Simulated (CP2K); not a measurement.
# 3-carboxypyridine: bond lengths and angles

3-carboxypyridine (C₆H₅NO₂), its geometry optimised with PBE in CP2K. Hydrogen atoms carry no label.

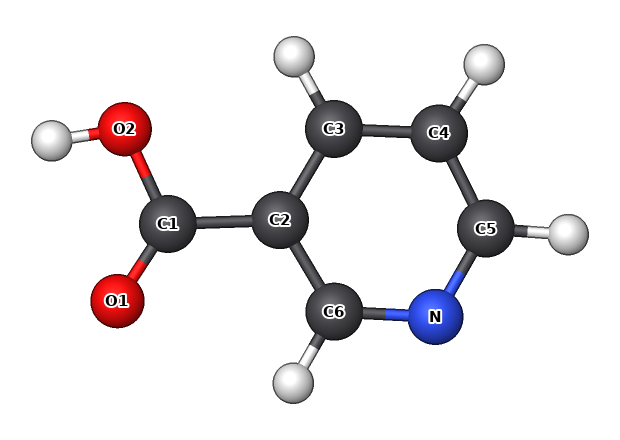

All atoms other than hydrogen lie in one plane, to within 0.02 Å. Among the bonds without hydrogen the shortest is an O–C bond with 1.223 Å, the longest a C–C bond with 1.486 Å.

```
 bond  length (Å)
O1–C1       1.223
C1–O2       1.374
C1–C2       1.486
C2–C3       1.402
C2–C6       1.405
C3–C4       1.393
C4–C5       1.398
 C5–N       1.347
 N–C6       1.340
```

| angle | degrees |
| --- | --- |
| O1–C1–O2 | 122.2 |
| O1–C1–C2 | 125.5 |
| O2–C1–C2 | 112.3 |
| C1–C2–C3 | 122.9 |
| C1–C2–C6 | 118.7 |
| C3–C2–C6 | 118.5 |
| C2–C3–C4 | 118.4 |
| C3–C4–C5 | 118.6 |
| C4–C5–N | 123.8 |
| C5–N–C6 | 117.0 |
| C2–C6–N | 123.6 |

Cost of the run (CP2K, relaxation, PBE, C6H5NO2, 14 atoms, basis TZV2P-MOLOPT): 9 min of wall time on 2 threads of Arm Neoverse V1, shared host.
